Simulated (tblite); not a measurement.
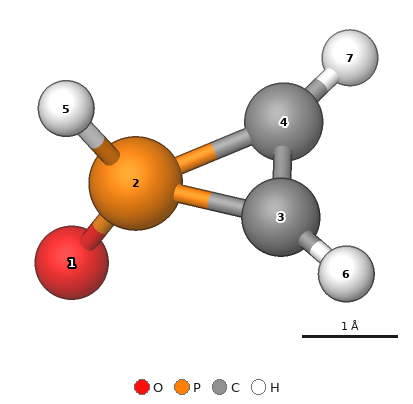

Figure 1. The starting structure (ball-and-stick view, seen at a tilt; atoms are numbered from 1 in the order of the input).

# Run report: C2H3OP, geometry relaxation

System: C2H3OP, SMILES O=[PH]1C=C1.
Method: GFN2-xTB geometry optimisation, gas phase (tblite 0.8.0).

It belongs to a series of runs on one base structure; here: phosphine turned into its oxide.

### The program's output
```
step      E/eV     max force
  0    -334.61382    6.600
  1    -334.51227    6.143
  2    -334.96265    0.642
  3    -334.97607    0.649
  4    -334.99276    0.554
  5    -335.02338    0.482
  6    -335.02869    0.257
  7    -335.03128    0.110
  8    -335.03241    0.133
  9    -335.03390    0.110
 10    -335.03494    0.103
 11    -335.03562    0.065
 12    -335.03591    0.061
 13    -335.03603    0.032
 14    -335.03608    0.025
 15    -335.03612    0.021
 16    -335.03616    0.020
 17    -335.03618    0.013
 18    -335.03619    0.005
```

### Trajectory as extended XYZ (Å, eV, eV/Å), 19 frames, from step=0 to step=18
```
7
Properties=species:S:1:pos:R:3:forces:R:3 step=0 energy=-334.61382
O     1.7113   -0.2806   -1.2848   -0.8730   0.4250   1.9950
P     0.8908   -0.0286   -0.0489    6.3910  -0.6950  -1.4940
C    -0.6470    0.6659   -0.0869   -2.9750   4.1930  -0.4830
C    -0.6949   -0.6135    0.1302   -2.5070  -3.6030   0.9470
H     1.4787    0.1728    1.2354   -0.0440  -0.1420  -0.8530
H    -1.3281    1.4887   -0.2421    0.1120  -0.1530  -0.0280
H    -1.4074   -1.3997    0.2699   -0.1050  -0.0240  -0.0840
7
Properties=species:S:1:pos:R:3:forces:R:3 step=1 energy=-334.51227
O     1.6988   -0.2745   -1.2563    2.7950  -0.6410  -3.1760
P     0.9821   -0.0386   -0.0702   -4.7010   0.7790   3.6080
C    -0.6895    0.7258   -0.0938    2.4400  -5.5400   1.0450
C    -0.7307   -0.6650    0.1438    2.6100   5.2410  -0.7680
H     1.4781    0.1707    1.2232    0.3890  -0.1030  -0.5360
H    -1.3265    1.4865   -0.2425   -1.7850   2.0200  -0.4210
H    -1.4089   -1.4000    0.2687   -1.7480  -1.7560   0.2490
7
Properties=species:S:1:pos:R:3:forces:R:3 step=2 energy=-334.96265
O     1.7172   -0.2785   -1.2760    0.3940   0.0910   0.4840
P     0.9567   -0.0340   -0.0469   -0.3900  -0.0780  -0.4440
C    -0.6759    0.6922   -0.0871    0.1320  -0.5840   0.2330
C    -0.7155   -0.6328    0.1395    0.1210   0.5430   0.1140
H     1.4807    0.1699    1.2185    0.3630  -0.0540  -0.2580
H    -1.3388    1.5003   -0.2455   -0.3220   0.3180  -0.1030
H    -1.4211   -1.4122    0.2704   -0.2980  -0.2350  -0.0260
7
Properties=species:S:1:pos:R:3:forces:R:3 step=3 energy=-334.97607
O     1.7223   -0.2769   -1.2675    0.6460  -0.0170  -0.0630
P     0.9531   -0.0355   -0.0549   -0.2770   0.0410   0.2670
C    -0.6751    0.6854   -0.0839   -0.2430   0.5240   0.0030
C    -0.7147   -0.6265    0.1416   -0.2430  -0.4820   0.2450
H     1.4861    0.1691    1.2146    0.2850  -0.0720  -0.3730
H    -1.3432    1.5046   -0.2469   -0.0740  -0.0030  -0.0280
H    -1.4252   -1.4153    0.2699   -0.0930   0.0090  -0.0500
7
Properties=species:S:1:pos:R:3:forces:R:3 step=4 energy=-334.99276
O     1.7352   -0.2760   -1.2628    0.3720   0.0340   0.1900
P     0.9465   -0.0359   -0.0562    0.1100  -0.0110   0.0200
C    -0.6776    0.6873   -0.0815   -0.3400   0.4370  -0.0080
C    -0.7173   -0.6281    0.1464   -0.3060  -0.3570   0.1800
H     1.4939    0.1675    1.2065    0.2410  -0.0640  -0.3380
H    -1.3476    1.5079   -0.2484   -0.0140  -0.0830  -0.0030
H    -1.4297   -1.4177    0.2689   -0.0640   0.0450  -0.0420
7
Properties=species:S:1:pos:R:3:forces:R:3 step=5 energy=-335.02338
O     1.7783   -0.2721   -1.2406   -0.1430   0.0720   0.3880
P     0.9340   -0.0381   -0.0633    0.4380  -0.0260  -0.2000
C    -0.6923    0.6931   -0.0731   -0.2470   0.0450  -0.0390
C    -0.7302   -0.6308    0.1623   -0.2640  -0.0080  -0.0470
H     1.5222    0.1613    1.1751    0.1220  -0.0270  -0.1550
H    -1.3623    1.5170   -0.2530    0.0670  -0.2210   0.0580
H    -1.4463   -1.4255    0.2655    0.0270   0.1650  -0.0060
7
Properties=species:S:1:pos:R:3:forces:R:3 step=6 energy=-335.02869
O     1.7887   -0.2705   -1.2320   -0.1210   0.0410   0.2230
P     0.9339   -0.0384   -0.0652    0.1760   0.0020  -0.0820
C    -0.6981    0.6935   -0.0713   -0.0840  -0.0420  -0.0490
C    -0.7361   -0.6303    0.1653   -0.1020   0.0490  -0.0970
H     1.5312    0.1594    1.1648    0.1030  -0.0100  -0.0620
H    -1.3657    1.5167   -0.2534    0.0290  -0.1840   0.0580
H    -1.4506   -1.4255    0.2647   -0.0010   0.1440   0.0090
7
Properties=species:S:1:pos:R:3:forces:R:3 step=7 energy=-335.03128
O     1.7933   -0.2694   -1.2253   -0.0280   0.0040   0.0270
P     0.9344   -0.0380   -0.0656   -0.0570   0.0240   0.0600
C    -0.7017    0.6927   -0.0714    0.0530  -0.0450  -0.0530
C    -0.7401   -0.6291    0.1649    0.0330   0.0170  -0.0970
H     1.5380    0.1582    1.1584    0.0890   0.0020   0.0050
H    -1.3673    1.5134   -0.2526   -0.0400  -0.0940   0.0400
H    -1.4531   -1.4229    0.2645   -0.0490   0.0910   0.0180
7
Properties=species:S:1:pos:R:3:forces:R:3 step=8 energy=-335.03241
O     1.7942   -0.2688   -1.2221    0.0110  -0.0080  -0.0440
P     0.9340   -0.0375   -0.0649   -0.0900   0.0220   0.0950
C    -0.7023    0.6920   -0.0725    0.0840  -0.0240  -0.0480
C    -0.7414   -0.6288    0.1630    0.0740  -0.0130  -0.0760
H     1.5421    0.1578    1.1561    0.0750   0.0070   0.0310
H    -1.3685    1.5102   -0.2515   -0.0770  -0.0360   0.0250
H    -1.4548   -1.4200    0.2647   -0.0770   0.0520   0.0180
7
Properties=species:S:1:pos:R:3:forces:R:3 step=9 energy=-335.03390
O     1.7944   -0.2681   -1.2181    0.0420  -0.0150  -0.0950
P     0.9333   -0.0365   -0.0627   -0.0490   0.0030   0.0850
C    -0.7017    0.6910   -0.0752    0.0730   0.0060  -0.0300
C    -0.7417   -0.6290    0.1586    0.0850  -0.0410  -0.0320
H     1.5490    0.1575    1.1541    0.0500   0.0120   0.0570
H    -1.3715    1.5047   -0.2493   -0.1060   0.0310   0.0030
H    -1.4584   -1.4147    0.2655   -0.0960   0.0040   0.0120
7
Properties=species:S:1:pos:R:3:forces:R:3 step=10 energy=-335.03494
O     1.7942   -0.2677   -1.2160    0.0450  -0.0120  -0.0880
P     0.9334   -0.0359   -0.0603    0.0170  -0.0160   0.0350
C    -0.7003    0.6905   -0.0780    0.0280   0.0170  -0.0100
C    -0.7407   -0.6300    0.1545    0.0520  -0.0370   0.0050
H     1.5549    0.1576    1.1540    0.0280   0.0120   0.0630
H    -1.3753    1.5007   -0.2475   -0.0920   0.0450  -0.0070
H    -1.4627   -1.4103    0.2663   -0.0780  -0.0090   0.0020
7
Properties=species:S:1:pos:R:3:forces:R:3 step=11 energy=-335.03562
O     1.7943   -0.2675   -1.2157    0.0310  -0.0040  -0.0480
P     0.9345   -0.0359   -0.0585    0.0570  -0.0240  -0.0190
C    -0.6990    0.6902   -0.0803   -0.0160   0.0100   0.0070
C    -0.7392   -0.6312    0.1515    0.0050  -0.0130   0.0280
H     1.5596    0.1579    1.1552    0.0090   0.0090   0.0500
H    -1.3797    1.4983   -0.2462   -0.0480   0.0190  -0.0080
H    -1.4672   -1.4070    0.2669   -0.0380   0.0020  -0.0100
7
Properties=species:S:1:pos:R:3:forces:R:3 step=12 energy=-335.03591
O     1.7950   -0.2675   -1.2165    0.0150   0.0010  -0.0150
P     0.9358   -0.0363   -0.0581    0.0460  -0.0180  -0.0360
C    -0.6987    0.6902   -0.0810   -0.0220   0.0000   0.0130
C    -0.7385   -0.6317    0.1508   -0.0140   0.0070   0.0280
H     1.5617    0.1582    1.1566   -0.0030   0.0050   0.0260
H    -1.3823    1.4978   -0.2459   -0.0140  -0.0110  -0.0040
H    -1.4696   -1.4058    0.2670   -0.0090   0.0160  -0.0140
7
Properties=species:S:1:pos:R:3:forces:R:3 step=13 energy=-335.03603
O     1.7959   -0.2675   -1.2173    0.0050   0.0020   0.0010
P     0.9369   -0.0368   -0.0586    0.0180  -0.0070  -0.0250
C    -0.6990    0.6901   -0.0809   -0.0080  -0.0030   0.0110
C    -0.7384   -0.6317    0.1513   -0.0100   0.0120   0.0210
H     1.5623    0.1584    1.1576   -0.0100   0.0010   0.0040
H    -1.3836    1.4977   -0.2460    0.0020  -0.0260   0.0000
H    -1.4707   -1.4052    0.2667    0.0020   0.0210  -0.0120
7
Properties=species:S:1:pos:R:3:forces:R:3 step=14 energy=-335.03608
O     1.7966   -0.2676   -1.2178    0.0020   0.0010   0.0030
P     0.9374   -0.0371   -0.0590   -0.0010   0.0000  -0.0080
C    -0.6991    0.6901   -0.0806    0.0080  -0.0010   0.0080
C    -0.7385   -0.6315    0.1520    0.0010   0.0080   0.0140
H     1.5623    0.1585    1.1580   -0.0130  -0.0010  -0.0080
H    -1.3841    1.4973   -0.2460    0.0030  -0.0250   0.0010
H    -1.4711   -1.4048    0.2664    0.0010   0.0170  -0.0090
7
Properties=species:S:1:pos:R:3:forces:R:3 step=15 energy=-335.03612
O     1.7971   -0.2675   -1.2181    0.0000   0.0000   0.0020
P     0.9377   -0.0373   -0.0595   -0.0120   0.0040   0.0060
C    -0.6991    0.6901   -0.0802    0.0180   0.0020   0.0050
C    -0.7385   -0.6313    0.1527    0.0110   0.0020   0.0070
H     1.5621    0.1585    1.1581   -0.0140  -0.0020  -0.0150
H    -1.3845    1.4964   -0.2460   -0.0010  -0.0160   0.0000
H    -1.4715   -1.4040    0.2659   -0.0020   0.0100  -0.0050
7
Properties=species:S:1:pos:R:3:forces:R:3 step=16 energy=-335.03616
O     1.7975   -0.2675   -1.2183    0.0000  -0.0010   0.0000
P     0.9380   -0.0374   -0.0598   -0.0140   0.0050   0.0130
C    -0.6987    0.6901   -0.0799    0.0190   0.0040   0.0030
C    -0.7383   -0.6310    0.1535    0.0150  -0.0040   0.0020
H     1.5617    0.1585    1.1580   -0.0110  -0.0020  -0.0150
H    -1.3850    1.4952   -0.2460   -0.0040  -0.0050  -0.0010
H    -1.4720   -1.4030    0.2654   -0.0060   0.0020  -0.0020
7
Properties=species:S:1:pos:R:3:forces:R:3 step=17 energy=-335.03618
O     1.7977   -0.2675   -1.2184    0.0000  -0.0010  -0.0010
P     0.9382   -0.0375   -0.0600   -0.0070   0.0030   0.0100
C    -0.6981    0.6901   -0.0796    0.0110   0.0030   0.0030
C    -0.7379   -0.6309    0.1540    0.0110  -0.0050  -0.0020
H     1.5613    0.1585    1.1577   -0.0060  -0.0010  -0.0090
H    -1.3855    1.4941   -0.2459   -0.0050   0.0030  -0.0020
H    -1.4725   -1.4020    0.2650   -0.0050  -0.0020   0.0010
7
Properties=species:S:1:pos:R:3:forces:R:3 step=18 energy=-335.03619
O     1.7977   -0.2675   -1.2184    0.0000  -0.0010  -0.0010
P     0.9382   -0.0374   -0.0599   -0.0010   0.0010   0.0030
C    -0.6977    0.6902   -0.0794    0.0020   0.0010   0.0030
C    -0.7376   -0.6309    0.1541    0.0040  -0.0030  -0.0020
H     1.5611    0.1585    1.1575   -0.0010   0.0000  -0.0020
H    -1.3856    1.4938   -0.2459   -0.0020   0.0030  -0.0010
H    -1.4727   -1.4018    0.2649   -0.0020  -0.0010   0.0010
```

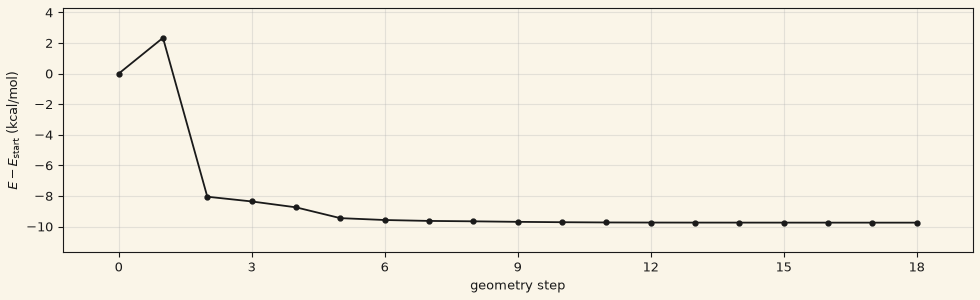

Figure 2. Progress of the relaxation, step by step (steps are counted from 0).

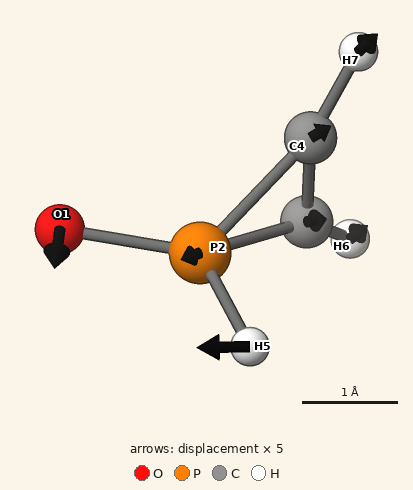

Figure 3. The starting structure with the displacements as black arrows, magnified 5 times (ball-and-stick view, seen at a tilt). The two geometries are laid on each other by the best rigid fit. The largest moves after the best rigid fit, 0.11 Å, are those of O1 and H5. Largest moves by element: H 0.11 Å, O 0.11 Å, C 0.06 Å, P 0.05 Å. Distances before and after: P2–C3 1.688 → 1.791 Å, P2–C4 1.700 → 1.791 Å, P2–H5 1.427 → 1.381 Å, O1–P2 1.505 → 1.461 Å. Among the angles that change: O1–P2–H5 122.6° → 117.1°, O1–P2–C3 123.2° → 126.4°, C3–C4–H7 140.4° → 138.3°. The energy falls by 9.74 kcal/mol in 18 geometry steps. Largest force component: 6.4 eV/Å at the start, 0.004 eV/Å at the end. (Atoms are counted from 1 in the order of the input.)

The run was set up as follows.

### Input file
```
{"job": {"kind": "relax", "xc": "GFN2-xTB", "basis": "xTB"}, "charge": 0, "multiplicity": 1}
O      1.711300    -0.280600    -1.284800
P      0.890800    -0.028600    -0.048900
C     -0.647000     0.665900    -0.086900
C     -0.694900    -0.613500     0.130200
H      1.478700     0.172800     1.235400
H     -1.328100     1.488700    -0.242100
H     -1.407400    -1.399700     0.269900
```

The first line tells a small driver script what to run in tblite; the rest is the geometry in Å.

Launched with:
```bash
OMP_NUM_THREADS=1 python <driver script> task.json out
```

### Key numbers

| quantity | value |
| --- | --- |
| outcome | converged |
| total energy | −335.0362 eV |
| hardware | 1 CPU thread, shared host |
| peak memory | 0.18 GiB |
